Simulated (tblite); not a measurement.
Geometry relaxation of C3H3F5

System: C3H3F5.
Method: GFN2-xTB geometry optimisation, gas phase (tblite 0.8.0).

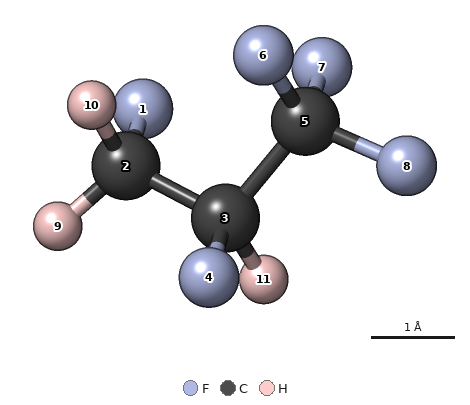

Fig. 1: The input geometry (ball-and-stick view, seen at a tilt; atoms are numbered from 1 in the order of the input). Bond lengths as drawn: C–C 1.45 to 1.55 Å, C–F 1.36 to 1.40 Å and C–H 1.11 to 1.18 Å.

### Input
```
{"job": {"xc": "GFN2-xTB", "basis": "xTB", "kind": "relax"}, "charge": 0, "multiplicity": 1}
F      1.578100    -1.020800    -0.656300
C      1.175600    -0.082400     0.287300
C      0.002000     0.668000    -0.117500
F     -0.399800     1.635200     0.817900
C     -1.131600    -0.383600    -0.217800
F     -1.380000    -0.946400     0.991000
F     -0.701900    -1.294300    -1.192700
F     -2.229100     0.231400    -0.770700
H      2.045600     0.577900     0.504900
H      0.945100    -0.615200     1.313100
H      0.117500     1.240900    -1.063000
```

The first line tells a small driver script what to run in tblite; the rest is the geometry in Å.

Run on 1 CPU thread, shared host.

Launch command:
```bash
OMP_NUM_THREADS=1 python <driver script> task.json out
```

### Log
```
step      E/eV     max force
  0    -859.54526    3.892
  1    -859.92543    1.380
  2    -860.03962    0.743
  3    -860.09135    0.573
  4    -860.12017    0.340
  5    -860.13167    0.346
  6    -860.14484    0.249
  7    -860.15232    0.260
  8    -860.15974    0.217
  9    -860.16760    0.251
 10    -860.17557    0.254
 11    -860.18148    0.196
 12    -860.18559    0.218
 13    -860.18965    0.203
 14    -860.19397    0.209
 15    -860.19708    0.147
 16    -860.19873    0.088
 17    -860.19960    0.075
 18    -860.20018    0.072
 19    -860.20059    0.052
 20    -860.20093    0.058
 21    -860.20136    0.070
 22    -860.20196    0.090
 23    -860.20264    0.097
 24    -860.20326    0.065
 25    -860.20384    0.072
 26    -860.20448    0.088
 27    -860.20521    0.088
 28    -860.20600    0.079
 29    -860.20685    0.092
 30    -860.20785    0.104
 31    -860.20897    0.114
 32    -860.20990    0.078
 33    -860.21047    0.046
 34    -860.21076    0.040
 35    -860.21094    0.039
 36    -860.21112    0.039
 37    -860.21133    0.035
 38    -860.21154    0.043
 39    -860.21172    0.040
 40    -860.21184    0.021
 41    -860.21189    0.020
 42    -860.21192    0.013
 43    -860.21194    0.013
 44    -860.21196    0.012
 45    -860.21197    0.007
 46    -860.21198    0.009
 47    -860.21199    0.007
 48    -860.21200    0.009
 49    -860.21201    0.010
 50    -860.21202    0.017
 51    -860.21206    0.027
 52    -860.21212    0.031
 53    -860.21220    0.027
 54    -860.21227    0.025
 55    -860.21234    0.027
 56    -860.21241    0.031
 57    -860.21249    0.031
 58    -860.21257    0.025
 59    -860.21266    0.028
 60    -860.21275    0.032
 61    -860.21287    0.043
 62    -860.21298    0.033
 63    -860.21302    0.014
 64    -860.21303    0.009
 65    -860.21304    0.010
 66    -860.21305    0.010
 67    -860.21305    0.006
 68    -860.21306    0.003
```

### Trajectory as extended XYZ (Å, eV, eV/Å), 10 of the 12 frames kept, from step=0 to step=68
```
11
Properties=species:S:1:pos:R:3:forces:R:3 step=0 energy=-859.54526
F     1.5781   -1.0208   -0.6563   -0.2020   0.8700   0.8700
C     1.1756   -0.0824    0.2873    2.5840  -1.3890   2.5570
C     0.0020    0.6680   -0.1175   -2.0940   1.3700  -0.3710
F    -0.3998    1.6352    0.8179    0.5950  -0.8830  -0.4570
C    -1.1316   -0.3836   -0.2178   -0.0200   0.5140  -1.6230
F    -1.3800   -0.9464    0.9910   -0.1550   0.2980  -1.8340
F    -0.7019   -1.2943   -1.1927   -1.3300   0.6880   1.7330
F    -2.2291    0.2314   -0.7707    0.5970  -1.1590   1.0090
H     2.0456    0.5779    0.5049   -0.2750  -0.2890  -0.3340
H     0.9451   -0.6152    1.3131    0.4350   0.4590  -1.7380
H     0.1175    1.2409   -1.0630   -0.1340  -0.4780   0.1900
11
Properties=species:S:1:pos:R:3:forces:R:3 step=6 energy=-860.14484
F     1.5991   -0.9781   -0.5967    0.1640   0.0810  -0.0100
C     1.2323   -0.0711    0.3519    0.1630  -0.1600   0.0940
C    -0.0066    0.6864   -0.1211   -0.2220  -0.1080  -0.0300
F    -0.3704    1.6034    0.8240    0.0440  -0.0430  -0.0910
C    -1.1417   -0.3425   -0.2806   -0.1370  -0.1550  -0.0140
F    -1.4113   -0.9404    0.8818   -0.1010  -0.0020   0.1180
F    -0.7953   -1.3109   -1.1336   -0.1830   0.1340  -0.0890
F    -2.2818    0.1889   -0.7271    0.0960   0.0580   0.0020
H     2.0835    0.5988    0.5068   -0.0780   0.0500   0.0700
H     0.9857   -0.6334    1.2654    0.1500   0.1350  -0.0420
H     0.1283    1.2096   -1.0747    0.1020   0.0100  -0.0080
11
Properties=species:S:1:pos:R:3:forces:R:3 step=12 energy=-860.18559
F     1.6949   -0.9457   -0.5901    0.0280  -0.0040  -0.0010
C     1.2603   -0.0713    0.3569    0.0280  -0.0320   0.0530
C    -0.0081    0.6389   -0.1292   -0.0070   0.0430   0.0260
F    -0.3577    1.5775    0.7982   -0.0510   0.0230   0.0650
C    -1.1823   -0.3540   -0.2811   -0.0040  -0.0060  -0.0490
F    -1.4696   -0.9492    0.8801    0.0490  -0.0170  -0.0330
F    -0.8978   -1.3069   -1.1686    0.0780  -0.0780   0.0210
F    -2.3038    0.2249   -0.7132    0.0330   0.2040   0.0680
H     2.0657    0.6475    0.5364   -0.0600   0.1150  -0.0530
H     1.0576   -0.6230    1.2793   -0.0390  -0.1220   0.0160
H     0.1624    1.1719   -1.0724   -0.0570  -0.1240  -0.1150
11
Properties=species:S:1:pos:R:3:forces:R:3 step=24 energy=-860.20326
F     1.7575   -0.9041   -0.5901    0.0210   0.0460   0.0190
C     1.2744   -0.0690    0.3704   -0.0400  -0.0150   0.0190
C    -0.0016    0.6136   -0.1293   -0.0550  -0.0100  -0.0330
F    -0.3572    1.5852    0.7635    0.0230  -0.0080  -0.0280
C    -1.1900   -0.3565   -0.2716   -0.0350   0.0000  -0.0170
F    -1.4887   -0.9758    0.8720    0.0470   0.0110   0.0130
F    -0.9451   -1.2993   -1.1835    0.0330   0.0080   0.0160
F    -2.2856    0.2937   -0.6720   -0.0310   0.0080   0.0250
H     2.0351    0.6936    0.5742   -0.0250  -0.0390  -0.0070
H     1.0721   -0.6602    1.2699    0.0140  -0.0210   0.0000
H     0.1509    1.0896   -1.1073    0.0470   0.0200  -0.0070
11
Properties=species:S:1:pos:R:3:forces:R:3 step=30 energy=-860.20785
F     1.7982   -0.8529   -0.5991   -0.0100  -0.0600  -0.0140
C     1.2630   -0.0727    0.3795    0.0920  -0.0460   0.0150
C    -0.0017    0.6095   -0.1439   -0.0350   0.0390   0.0090
F    -0.3431    1.6195    0.7085   -0.0180   0.0250   0.0280
C    -1.1983   -0.3511   -0.2614    0.0040  -0.0230  -0.0240
F    -1.4665   -0.9920    0.8784    0.0310   0.0430   0.0250
F    -0.9602   -1.2819   -1.1887   -0.0430  -0.0020  -0.0210
F    -2.3056    0.3004   -0.6248    0.0190  -0.0410   0.0090
H     2.0106    0.6856    0.6318   -0.0320   0.0800   0.0310
H     1.0581   -0.7025    1.2526   -0.0450  -0.0190  -0.0520
H     0.1671    1.0486   -1.1368    0.0360   0.0040  -0.0080
11
Properties=species:S:1:pos:R:3:forces:R:3 step=37 energy=-860.21133
F     1.8179   -0.8323   -0.6032    0.0130   0.0210   0.0070
C     1.2585   -0.0762    0.3820    0.0120  -0.0100   0.0000
C     0.0002    0.6121   -0.1553    0.0240   0.0170  -0.0150
F    -0.3373    1.6393    0.6790   -0.0140  -0.0220   0.0050
C    -1.1976   -0.3485   -0.2589    0.0150   0.0060   0.0120
F    -1.4323   -0.9879    0.8901   -0.0100  -0.0060   0.0030
F    -0.9760   -1.2770   -1.1928   -0.0270   0.0030   0.0140
F    -2.3175    0.2934   -0.5943    0.0160  -0.0100  -0.0030
H     1.9855    0.6897    0.6749   -0.0120  -0.0230  -0.0030
H     1.0326   -0.7348    1.2268   -0.0090   0.0040   0.0090
H     0.1876    1.0330   -1.1520   -0.0070   0.0190  -0.0280
11
Properties=species:S:1:pos:R:3:forces:R:3 step=43 energy=-860.21194
F     1.8376   -0.8178   -0.6025    0.0070  -0.0030   0.0010
C     1.2593   -0.0770    0.3826   -0.0070   0.0070  -0.0060
C     0.0033    0.6095   -0.1634    0.0080  -0.0060   0.0020
F    -0.3375    1.6380    0.6684   -0.0030  -0.0030  -0.0050
C    -1.1978   -0.3488   -0.2577    0.0010   0.0060   0.0040
F    -1.4255   -0.9874    0.8937   -0.0020   0.0060   0.0020
F    -0.9939   -1.2793   -1.1928    0.0080  -0.0020   0.0020
F    -2.3169    0.2992   -0.5822   -0.0070   0.0030  -0.0040
H     1.9768    0.6897    0.6930    0.0050   0.0010   0.0020
H     1.0255   -0.7434    1.2193    0.0000  -0.0070  -0.0060
H     0.1908    1.0278   -1.1623   -0.0090  -0.0010   0.0090
11
Properties=species:S:1:pos:R:3:forces:R:3 step=55 energy=-860.21234
F     1.8605   -0.7924   -0.6165   -0.0130   0.0120  -0.0140
C     1.2589   -0.0807    0.3759    0.0150  -0.0040   0.0110
C     0.0030    0.6096   -0.1650    0.0020  -0.0080   0.0000
F    -0.3269    1.6401    0.6693   -0.0200  -0.0110  -0.0150
C    -1.2002   -0.3459   -0.2520   -0.0040  -0.0020   0.0000
F    -1.4386   -0.9631    0.9087   -0.0070   0.0030   0.0020
F    -0.9873   -1.2940   -1.1680    0.0020   0.0040   0.0090
F    -2.3161    0.2959   -0.5995    0.0030   0.0020   0.0020
H     1.9638    0.6849    0.7162    0.0120   0.0060  -0.0020
H     1.0223   -0.7703    1.1926   -0.0070  -0.0070   0.0020
H     0.1822    1.0266   -1.1655    0.0160   0.0050   0.0050
11
Properties=species:S:1:pos:R:3:forces:R:3 step=61 energy=-860.21287
F     1.8716   -0.7617   -0.6416    0.0030  -0.0050   0.0060
C     1.2619   -0.0846    0.3699   -0.0370   0.0180  -0.0140
C     0.0023    0.6085   -0.1621    0.0170   0.0070   0.0080
F    -0.3267    1.6357    0.6758   -0.0160   0.0130   0.0070
C    -1.2029   -0.3446   -0.2465    0.0160   0.0060   0.0070
F    -1.4647   -0.9295    0.9261    0.0080   0.0040  -0.0060
F    -0.9753   -1.3171   -1.1321   -0.0100  -0.0140  -0.0060
F    -2.3099    0.2914   -0.6306    0.0010   0.0020  -0.0050
H     1.9585    0.6794    0.7320    0.0000  -0.0160   0.0030
H     1.0246   -0.7981    1.1657    0.0200  -0.0030  -0.0050
H     0.1822    1.0312   -1.1605   -0.0020  -0.0120   0.0050
11
Properties=species:S:1:pos:R:3:forces:R:3 step=68 energy=-860.21306
F     1.8788   -0.7458   -0.6506   -0.0020   0.0010   0.0020
C     1.2608   -0.0855    0.3676    0.0020  -0.0010   0.0010
C     0.0023    0.6094   -0.1618   -0.0010   0.0000   0.0000
F    -0.3284    1.6382    0.6739    0.0000   0.0000   0.0000
C    -1.2029   -0.3434   -0.2438    0.0000  -0.0010  -0.0010
F    -1.4697   -0.9162    0.9335    0.0000   0.0010   0.0000
F    -0.9744   -1.3261   -1.1185    0.0000   0.0010   0.0000
F    -2.3073    0.2903   -0.6394    0.0000   0.0000   0.0010
H     1.9538    0.6740    0.7450   -0.0010  -0.0010   0.0000
H     1.0262   -0.8133    1.1513    0.0010   0.0010  -0.0010
H     0.1826    1.0290   -1.1611   -0.0010   0.0000   0.0000
```

### Results in brief

```json
{"quantity": "outcome", "value": "converged"}
{"quantity": "total energy", "value": "−860.2131 eV"}
{"quantity": "peak memory", "value": "0.18 GiB"}
```

Timing: the GFN2-xTB geometry optimisation behind this (11 atoms in its input) took 0.29 s (wall time) on one thread of Intel Xeon at 2.8 GHz. The machine was shared, so the time is rough.
